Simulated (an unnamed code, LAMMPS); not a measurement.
# Aqueous K+ and formate, 1.1 mol of salt per kg of water at 300 K (152 atoms): cheaper and dearer calculations compared, part 2 of 3

One fixed geometry of aqueous K+ and formate, 1.1 mol of salt per kg of water at 300 K (152 atoms) is solved on a ladder of settings. A setting counts as converged where the r.m.s. difference of forces stays under 1 % of the r.m.s. force.

unnamed code; Kohn-Sham DFT, PBE+D4, PAW (set soft_2), plane waves.

The cell: 51 O, 1 C, 99 H and 1 K. The network of contacts between molecules at the start is that of the classical potential that made the cell. The density was typed from a rule of thumb and may lie off the real one at this temperature. Sampling is at Γ alone, for a cell whose shortest periodic width is 12 Å.

So far. Step 4 (Cutoff 350 eV): Forces differ from the reference by 11 meV/Å r.m.s., 1.9 % of their size, over a tolerance of 1 %; the energy by +38 meV/atom, the pressure by +0.076 GPa and the gap by -0.0091 eV.

### 5. Charge +1 (smearing 0.025 eV, spin polarised)

One electron is taken out with the atoms held, which probes the frontier levels; spin is allowed. Besides, the occupations change to fermi-dirac smearing of 0.025 eV.

Input file input.yaml:

```yaml
crystal:
  lattice:
    - [11.52054, 0.0, 0.0]
    - [0.0, 11.52054, 0.0]
    - [0.0, 0.0, 11.52054]
  atoms:
    [... the 152 atom lines of step 3 ...]
total_charge: 1
kpoints:
  mp_grid: { grid: [1, 1, 1] }
hamiltonian:
  xc: pbe
  dispersion: d4
scf:
  occupations: { method: fermi_dirac, width: 0.025 }
output:
  forces: true
  stress: true
  populations: true
  dos:
    method: { smearing: { sigma: 0.1 } }
    de: 0.1
    projected: { site_lists: { C: [C], H: [H], K: [K], O: [O] } }
  eigenvalues: true
  write_density: true
  write_potential: true
  volumetric_format: npy
magnetization:
  spin_polarized: true
```

Run with:

```
dft run input.yaml --threads 4 --pin off --max-ram 8192MiB --backend cpu --events-out ev --progress --plain --runs-dir out
```

Numbers of over 12 decimals in the logs are rounded to 6 here.

Log:

```text
[...]
Crystal: 152 atoms, lattice volume = 1529.039 Å³
Basis set: ecut = 420 eV, 29855 PW (Γ), exchange–correlation on 160×160×160 points (8 copies of the dense FFT grid, shifted against one another)
Bands: 361, of which v1, the nominal top of the filled ones, is band 209 counted from 1 (208 counted from 0)
Symmetry: 1 space group operations
[...]
k-points: 1
[...]
SCF iter   1: F=—  HF=-32375.153761 eV  |F-HF|=—  |Δ(HF+E_count)|=         —  Δρ=5.66e-2 (↑5.66e-2 ↓5.66e-2)  dr2=1.83e2  dr2_m=0.00e0  M=0.000 μB ∫|m|=0.000 μB  β_m=0.30  ethr=3.10e-3  ⟨swp⟩=8.0  Hψ=2032  notcnv=0  defer=46
[...]
spin=Collinear: Resta preconditioning applied to the charge; magnetization (m = ρ↑ − ρ↓) channel mixes plain (no charge-response kernel on spin).
SCF iter   2: F=—  HF=-32331.900241 eV  |F-HF|=—  |Δ(HF+E_count)|=    4.33e1  Δρ=2.76e-2 (↑2.76e-2 ↓2.76e-2)  dr2=4.18e1  dr2_m=0.00e0  M=0.000 μB ∫|m|=0.000 μB  β_m=0.39  ethr=3.10e-3  ⟨swp⟩=3.0  Hψ=631  notcnv=0  defer=148
SCF iter   3: F=—  HF=-32324.066474 eV  |F-HF|=—  |Δ(HF+E_count)|=    7.83e0  Δρ=1.80e-2 (↑1.80e-2 ↓1.80e-2)  dr2=1.76e1  dr2_m=0.00e0  M=0.000 μB ∫|m|=0.000 μB  β_m=0.43  ethr=3.10e-3  ⟨swp⟩=3.0  Hψ=642  notcnv=0  defer=143
[...]
SCF iter  49: F=—  HF=-32321.201412 eV  |F-HF|=—  |Δ(HF+E_count)|=  9.09e-11  Δρ=2.83e-7 (↑1.49e-7 ↓2.83e-7)  dr2=1.12e-9  dr2_m=5.18e-10  M=0.948 μB ∫|m|=1.023 μB  β_m=0.19  ethr=1.00e-12  ⟨swp⟩=6.0  Hψ=2443  notcnv=0
SCF iter  50: F=-32321.201412 eV  HF=-32321.201412 eV  |F-HF|=1.71e-10  |Δ(HF+E_count)|=  4.37e-11  Δρ=1.75e-7 (↑1.33e-7 ↓1.75e-7)  dr2=4.71e-10  dr2_m=2.58e-10  M=0.948 μB ∫|m|=1.023 μB  ethr=1.00e-12  ⟨swp⟩=5.0  Hψ=2122  notcnv=0
SCF 1 converged in 50 iterations: F = -32321.201412 eV  dr2 = 4.71e-10
[...]
SCF converged after 50 iterations
Magnetization: 0.9483 μB (208.9742 up, 208.0258 down)
Absolute magnetization: 1.0230 μB (∫|ρ↑−ρ↓|, with the PAW one-centre terms)
[...]
Per-site moments (μB) at R_I (Å): [(0.00237965, 0.526589), (-3.29629077347392e-5, 0.474464), (0.000983181, 0.514804), (0.000809185, 0.474464), (2.005085657155758e-5, 0.412485), [...]
Free energy (F): -32321.201412 eV
[...]
Internal energy: -32321.141258 eV  (E = F + TS)
E sigma→0 (E₀):  -32321.171335 eV
Entropy (-TS):   -0.060155 eV (-0.396 meV/atom)
Fermi energy:    -2.493373 eV
[...]
Σ components = -32321.201412   (vs F -32321.201412, Δ=0.00e0)
--- Forces (eV/Å), atoms counted from 1 ---
  atom   1  O      2.20549905    -0.38232617    -0.49006561
  atom   2  C     -4.13034220    -1.00773933    -0.20868771
  atom   3  O      0.45719237     0.83126764     0.99024503
  atom   4  H      0.81348175     0.10452813     0.32254956
[...]
atom 152  K      0.11971924    -0.12332347     0.48515086
  max |Σ_I F_I| component: 2.05e-5 eV/Å
--- Stress (GPa, compression-positive) ---
       -2.313523      -0.064059       0.330860
       -0.064059      -2.429580      -0.171234
        0.330860      -0.171234      -1.443304
  P = ⅓ Tr σ = -2.0621 GPa (-20.621 kbar)
--- Band table (eV) ---
[...]
--- Löwdin populations: 152 sites ---
  site symbol       q [e]    m [muB]
     0      O      6.4310     0.0043
     1      C      3.5312    -0.0002
     2      O      6.4101     0.0018
[...]
151      K      8.1489    -0.0003
  spilling = 0.010694 (of n_electrons = 417.000000)
```

The job ended after 55 s (4 threads of Intel Xeon Platinum 8488C (Sapphire Rapids), shared host; peak memory 3.1 GiB).

The program notes that spin was on with no starting moments and the stability of the SCF solution was not settled.

Keys that differ from the reference: magnetization.spin_polarized = true, scf.occupations.method = "fermi_dirac", scf.occupations.width = 0.025 and total_charge = 1.

Forces differ from the reference by 56 meV/Å r.m.s., 9.7 % of their size. It took 3.4 times the reference's time (shared host, so rough). The charged cell sits on a uniform background, and 6 levels, counted over both spins, are partly filled, with a moment of 0.95 μB; smearing, self-interaction or a start without moments can each leave the charge so.

The run gave:

```
free energy                             : -32321.2014 eV
free energy per atom                    : -212.6395 eV/atom
SCF cycles                              : 50
pressure                                : -2.062 GPa
r.m.s. force component                  : 0.5622 eV/Å
longest force                           : 4.257 eV/Å
Fermi energy                            : -2.493 eV
levels partly filled by over 2 per cent : 6
total moment                            : 0.9483 μB
absolute moment                         : 1.023 μB
spilling of the projection              : 0.01069
```

Length of the force by element and coordination:

```tsv
element	coordination	atoms	mean length of the force (eV/Å)	spread	least	most
C	all	1	4.26	0	4.26	4.26
H	all	99	0.931	0.332	0.188	1.67
K	all	1	0.515	0	0.515	0.515
O	all	51	0.660	0.367	0.121	2.29
O	1	2	1.83	0.46	1.37	2.29
O	2	43	0.622	0.277	0.121	1.37
O	3	6	0.544	0.212	0.195	0.884
```

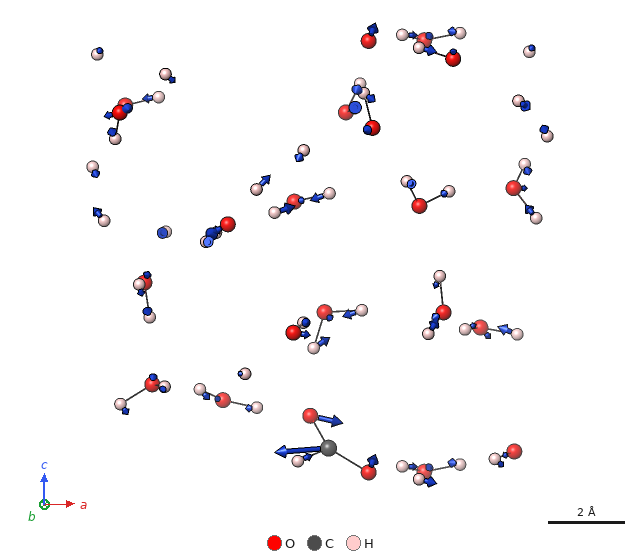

Forces as arrows; the longest in the cell is 4.26 eV/Å. Drawn is a slice 4 Å thick, seen along the normal of the ac plane. Bonds to atoms that aren't drawn are left out.

Löwdin charges by element and coordination (they lack the spilled electrons, 0.029 e an atom on average):

```tsv
element	coordination	atoms	mean charge (e)	spread	least	most
C	all	1	0.469	0	0.469	0.469
H	all	99	0.388	0.0281	0.133	0.423
K	all	1	0.851	0	0.851	0.851
O	all	51	-0.672	0.0549	-0.721	-0.410
O	1	2	-0.421	0.0105	-0.431	-0.410
O	2	43	-0.680	0.022	-0.721	-0.635
O	3	6	-0.694	0.0078	-0.708	-0.683
```

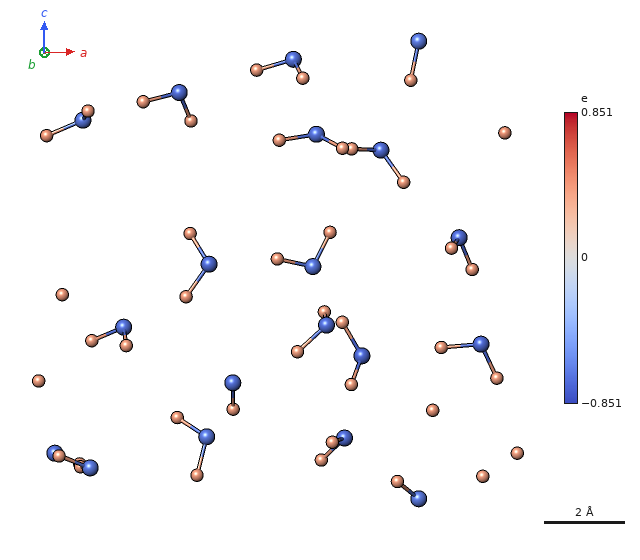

Atoms coloured by Löwdin charge. Drawn is a slice 4 Å thick, seen along the normal of the ac plane. Bonds to atoms that aren't drawn are left out.

States in the cell by windows of 1 eV, zero at the Fermi level; the larger projections on atomic orbitals stand beside the total:

```tsv
from (eV)	to (eV)	total up	total down	O p	H s	O s
-18	-17	17.8	19.0	0.9	7.9	27.7
-17	-11	0.0	0.0	0.0	0.0	0.0
-11	-10	3.0	3.0	0.1	0.0	0.0
-10	-9	0.3	0.3	0.2	0.1	0.1
-9	-8	0.8	0.8	0.7	0.3	0.3
-8	-7	6.3	6.3	8.2	3.6	0.1
-7	-6	32.8	32.6	44.9	18.9	0.2
-6	-5	11.7	12.0	16.5	6.1	0.4
-5	-4	1.5	1.4	1.9	0.2	0.1
-4	-3	16.4	16.1	25.5	3.3	3.3
-3	-2	21.7	21.6	36.1	2.6	3.8
-2	-1	19.2	18.3	34.7	0.8	1.5
-1	0	43.3	42.9	84.3	0.7	0.2
0	1	0.2	1.8	1.9	0.0	0.0
1	4	0.0	0.0	0.0	0.0	0.0
4	5	2.0	2.0	0.8	1.3	0.5
```

Between -26 and -18 eV lie 65 more states.

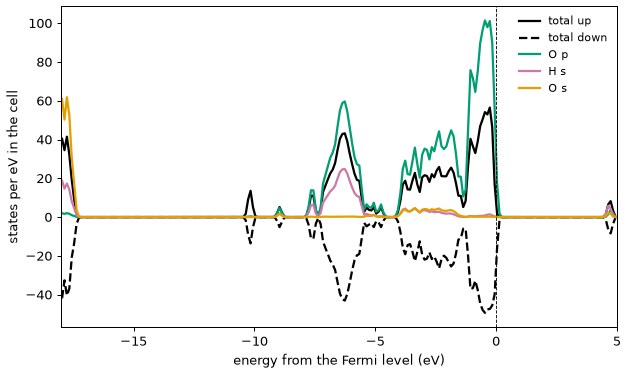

Total and projected density of states, with the broadening of the input. Down spins are drawn downwards.

The levels nearest the highest filled one (over half full), pooled over k-points and spins:

```tsv
level less the highest filled one (eV)	occupation
-0.088	0.976
-0.0695	0.952
-0.0603	0.932
-0.0498	0.9
-0.0204	0.734
0	0.55
4.67	0
4.68	0
4.77	0
4.77	0
5.95	0
5.96	0
```

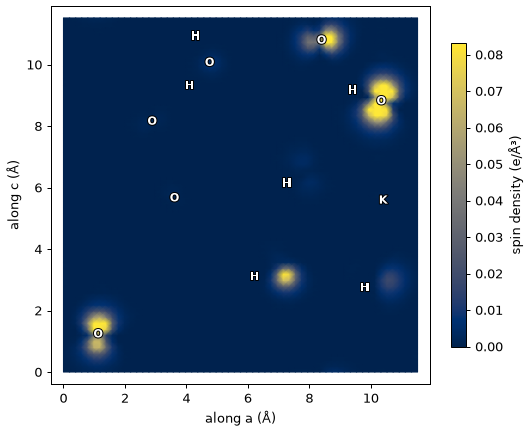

Spin density in the ac plane at fractional y = 0.247, with atoms of O and H and K within 0.2 Å of it. The map starts off the cell's origin, so that atoms lie inside it.

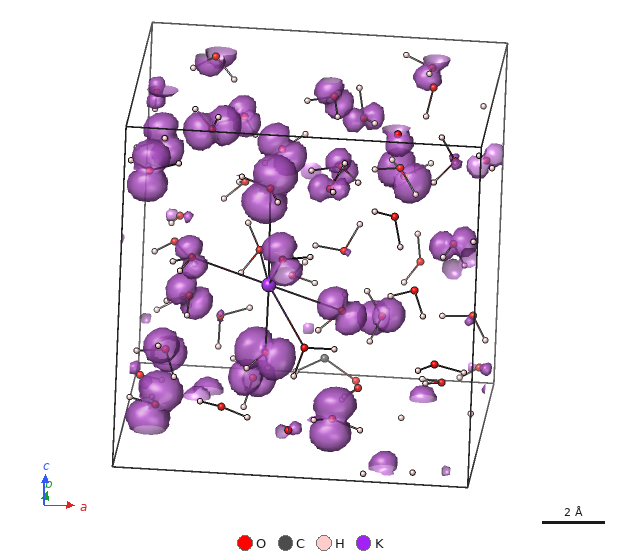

Surface of spin density = 0.006 e/Å³, which holds about 70 % of the integral of its size. Bonds to atoms that aren't drawn are left out.

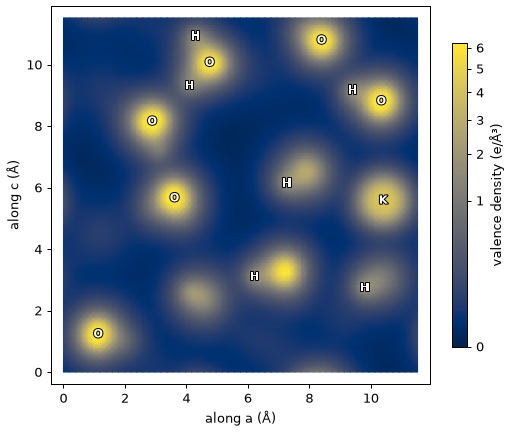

Valence density in the ac plane at fractional y = 0.247, with atoms of O and H and K within 0.2 Å of it. It is the smooth field of the valence electrons, not physical close to the nuclei. The map starts off the cell's origin, so that atoms lie inside it. The colour scale is stretched toward low values.

### 6. Functional r2SCAN+D4 (500 eV)

The meta-GGA r2SCAN uses the kinetic energy density as well as the density and its gradient. Besides, the parameters of the dispersion term change with the functional and the cutoff goes from 420 to 500 eV.

This step: Kohn-Sham DFT, r2SCAN+D4, PAW (set soft_2), plane waves (unnamed code).

input.yaml, the sections that differ from step 5:

```yaml
hamiltonian:
  xc: r2scan
  dispersion: d4
scf:
  occupations: { method: gaussian, width: 0.05 }
output:
  forces: true
  stress: true
  populations: true
  dos:
    method: { smearing: { sigma: 0.08 } }
    de: 0.1
    projected: { site_lists: { C: [C], H: [H], K: [K], O: [O] } }
  eigenvalues: true
# crystal, kpoints: as in step 5
# total_charge: removed
# magnetization: removed
```

Log:

```text
[...]
Crystal: 152 atoms, lattice volume = 1529.039 Å³
Basis set: ecut = 500 eV, 38911 PW (Γ), exchange–correlation on 360×360×360 points (64 copies of the dense FFT grid, shifted against one another)
Bands: 361, of which v1, the nominal top of the filled ones, is band 209 counted from 1 (208 counted from 0)
Symmetry: 1 space group operations
[...]
k-points: 1
[...]
SCF iter   1: F=—  HF=-32389.025245 eV  |F-HF|=—  |Δ(HF+E_count)|=         —  Δρ=6.13e-3  dr2=6.19e-1  dr2_τ=6.71e0  ethr=1.77e-3  ⟨swp⟩=6.0  Hψ=1690  notcnv=0  defer=79
[...]
SCF iter   8: F=—  HF=-32386.777755 eV  |F-HF|=—  |Δ(HF+E_count)|=   4.74e-6  Δρ=9.13e-6  dr2=1.12e-6  dr2_τ=1.45e-7  ethr=6.48e-10  ⟨swp⟩=3.0  Hψ=535  notcnv=0  defer=144
SCF iter   9: F=-32386.777756 eV  HF=-32386.777755 eV  |F-HF|=1.69e-7  |Δ(HF+E_count)|=   3.94e-7  Δρ=2.37e-6  dr2=8.86e-8  dr2_τ=9.53e-9  ethr=2.39e-11  ⟨swp⟩=13.0  Hψ=2710  notcnv=0
SCF 1 converged in 9 iterations: F = -32386.777756 eV  dr2 = 8.86e-8
[...]
SCF converged after 9 iterations
Free energy (F): -32386.777756 eV
[...]
Internal energy: -32386.777756 eV  (E = F + TS)
E sigma→0 (E₀):  -32386.777756 eV
Fermi energy:    -0.144708 eV
[...]
Σ components = -32386.777756   (vs F -32386.777756, Δ=0.00e0)
--- Forces (eV/Å), atoms counted from 1 ---
  atom   1  O      2.49331732    -0.91779053    -0.80656354
  atom   2  C     -4.11626455    -0.81078571    -0.28210931
  atom   3  O     -0.02917104     0.95082777     1.36919680
  atom   4  H      0.99409487     0.21793588     0.36037950
[...]
atom 152  K      0.10970820    -0.09401422     0.46546896
  max |Σ_I F_I| component: 1.20e-4 eV/Å
--- Stress (GPa, compression-positive) ---
       -4.562363      -0.168540       0.379157
       -0.168537      -4.701262      -0.208170
        0.379157      -0.208168      -3.250795
  P = ⅓ Tr σ = -4.1715 GPa (-41.715 kbar)
--- Band table (eV) ---
[...]
--- Löwdin populations: 152 sites ---
  site symbol       q [e]
     0      O      6.4621
     1      C      3.5001
     2      O      6.4412
[...]
151      K      8.1419
  spilling = 0.010623 (of n_electrons = 418.000000)
```

Wall time 37 s (4 threads); peak memory 4.3 GiB.

Forces differ from the reference by 263 meV/Å r.m.s., 46 % of their size; the pressure by -2.0 GPa and the gap by +0.61 eV. It took 37 s and 9 cycles; the reference's time can't be set against it, since the two runs asked for unlike analyses.

### 7. Functional LDA (no dispersion)

LDA has no gradient correction and tends to overbind. Besides, the dispersion term is dropped.

This step: Kohn-Sham DFT, LDA, PAW (set soft_2), plane waves (unnamed code).

Changes to input.yaml since step 6:

```diff
@@ -10,4 +10,3 @@
 hamiltonian:
-  xc: r2scan
-  dispersion: d4
+  xc: lda
 scf:
@@ -19,3 +18,3 @@
   dos:
-    method: { smearing: { sigma: 0.08 } }
+    method: { smearing: { sigma: 0.15 } }
     de: 0.1
```

Log:

```text
[...]
Crystal: 152 atoms, lattice volume = 1529.039 Å³
Basis set: ecut = 420 eV, 29855 PW (Γ)
Bands: 361, of which v1, the nominal top of the filled ones, is band 209 counted from 1 (208 counted from 0)
Symmetry: 1 space group operations
[...]
k-points: 1
[...]
SCF iter   1: F=—  HF=-31621.354077 eV  |F-HF|=—  |Δ(HF+E_count)|=         —  Δρ=8.24e-3  dr2=8.21e-1  ethr=1.77e-3  ⟨swp⟩=6.0  Hψ=1655  notcnv=0  defer=71
[...]
SCF iter   9: F=—  HF=-31621.075556 eV  |F-HF|=—  |Δ(HF+E_count)|=   1.61e-6  Δρ=3.35e-6  dr2=1.87e-7  ethr=4.36e-10  ⟨swp⟩=2.0  Hψ=423  notcnv=0  defer=144
SCF iter  10: F=-31621.075556 eV  HF=-31621.075556 eV  |F-HF|=1.13e-8  |Δ(HF+E_count)|=   2.47e-7  Δρ=2.09e-6  dr2=5.74e-8  ethr=2.39e-11  ⟨swp⟩=14.0  Hψ=2332  notcnv=0
SCF 1 converged in 10 iterations: F = -31621.075556 eV  dr2 = 5.74e-8
[...]
SCF converged after 10 iterations
Free energy (F): -31621.075556 eV
[...]
Internal energy: -31621.075556 eV  (E = F + TS)
E sigma→0 (E₀):  -31621.075556 eV
Fermi energy:    -0.342015 eV
[...]
Σ components = -31621.075556   (vs F -31621.075556, Δ=0.00e0)
--- Forces (eV/Å), atoms counted from 1 ---
  atom   1  O      2.38469479    -0.76100981    -0.76776434
  atom   2  C     -3.72930201    -0.52546791    -0.11560654
  atom   3  O      0.10624473     0.95326965     1.11860654
  atom   4  H      0.73219201     0.05581014     0.28893253
[...]
atom 152  K      0.06748815    -0.06042256     0.39397108
  max |Σ_I F_I| component: 1.27e-4 eV/Å
--- Stress (GPa, compression-positive) ---
       -3.665327      -0.094879       0.305963
       -0.094879      -3.727925      -0.256615
        0.305963      -0.256615      -2.969909
  P = ⅓ Tr σ = -3.4544 GPa (-34.544 kbar)
--- Band table (eV) ---
[...]
--- Löwdin populations: 152 sites ---
  site symbol       q [e]
     0      O      6.4202
     1      C      3.5546
     2      O      6.4010
[...]
151      K      8.1668
  spilling = 0.010444 (of n_electrons = 418.000000)
```

It took 13 s on 4 threads; peak memory 1.8 GiB; 48 s of CPU time.

Keys that differ from the reference: hamiltonian.dispersion removed and hamiltonian.xc = "lda".

Forces differ from the reference by 196 meV/Å r.m.s., 34 % of their size; the pressure by -1.3 GPa and the gap by -0.27 eV.

### 8. What each setting buys

Differences are against the plane-wave reference (Kohn-Sham DFT, PBE+D4, PAW (set soft_2), plane waves), whose r.m.s. force component is 0.578 eV/Å. Energies are set beside the reference only for runs with its functional, potentials and electron count. The program adds a Pulay correction for the finite basis to its stress, so pressure follows the cutoff otherwise than in a code without one. Times are for 4 threads of Intel Xeon Platinum 8488C (Sapphire Rapids), shared host. The reference's time includes grids, which some other runs skip.

```tsv
run	Δ force, r.m.s. (meV/Å)	share of r.m.s. force (%)	Δ energy (meV/atom)	Δ pressure (GPa)	Δ gap (eV)	cycles	time	host memory (GiB)
reference	-	-	-	-	-	9	16 s	1.9
cutoff 350 eV	11.2	1.93	38.0	0.0765	-0.0091	9	13 s	1.6
charge +1 (smearing 0.025 eV, spin polarised)	56.2	9.74	-	-	-	50	55 s	3.1
functional r2SCAN+D4 (500 eV)	263	45.6	-	-1.97	0.609	9	37 s	4.3
functional LDA (no dispersion)	196	33.9	-	-1.25	-0.274	10	13 s	1.8
```

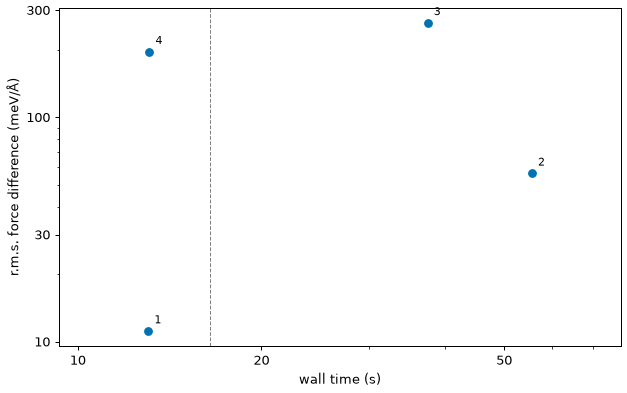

Force difference from the reference against wall time; the dashed line marks the reference's time. Points: 1 cutoff 350 eV; 2 charge +1 (smearing 0.025 eV, spin polarised); 3 functional r2SCAN+D4 (500 eV); 4 functional LDA (no dispersion).

(Part 2 of 3 ends here.)

[Logs are printed without paths, hosts, clocks, repeated set-up lines and the standing remarks that a program may print on its own settings, such as how far it seeks lower states.]

[Hosts, paths, dates, database ids (printed as entryN), source tags and the programs' standing remarks are cut or masked in the printed files.]
